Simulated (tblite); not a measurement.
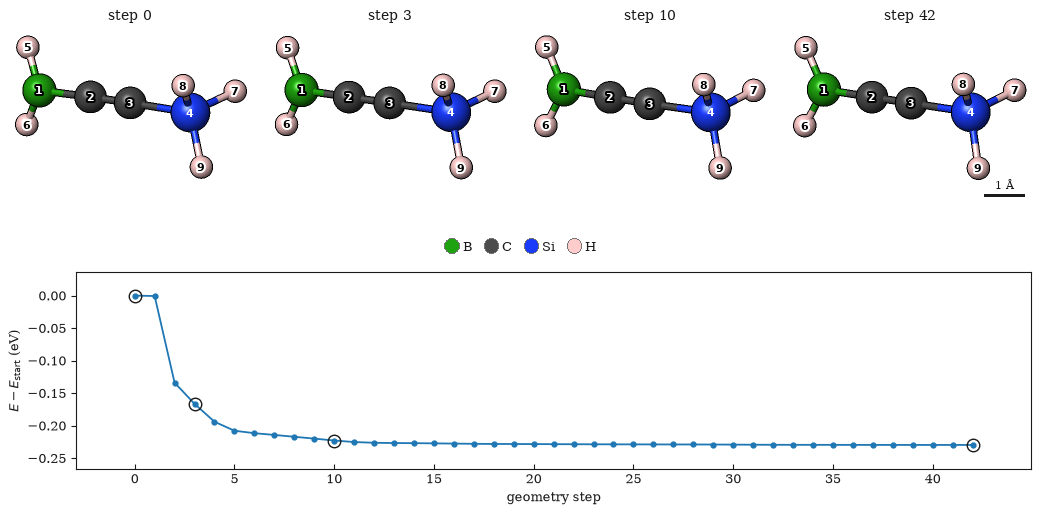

Frames of a relaxation of C$_{2}$H$_{5}$BSi, marked on the history of the run. Style: ball-and-stick. Shown from a free direction.

Theory: tblite, GFN2-xTB geometry optimisation, gas phase. 

**What happens along the run?**

B1 moves most after the best rigid fit: 0.16 Å. By element the largest moves are B 0.16 Å, H 0.12 Å, C 0.11 Å, Si 0.02 Å. Near-neighbour distances that change, for instance: B1–C2 1.555 → 1.495 Å, Si4–H7 1.490 → 1.465 Å, C2–C3 1.198 → 1.217 Å, B1–H6 1.188 → 1.170 Å. Bond angles that change, for instance: C3–Si4–H9 113.0° → 108.8°, H5–B1–H6 116.7° → 120.9°, H7–Si4–H9 107.5° → 110.8°. The energy falls by 0.230 eV in 42 geometry steps. Cost: 0.23 s on 1 thread of Arm Neoverse N1, with other jobs on the host. From step 0 to 3: B1 moves most (0.07 Å), energy −0.166 eV. From step 3 to 10: B1 moves most (0.09 Å), energy −0.056 eV. From step 10 to 42: C2 moves most (0.08 Å), energy −0.007 eV.
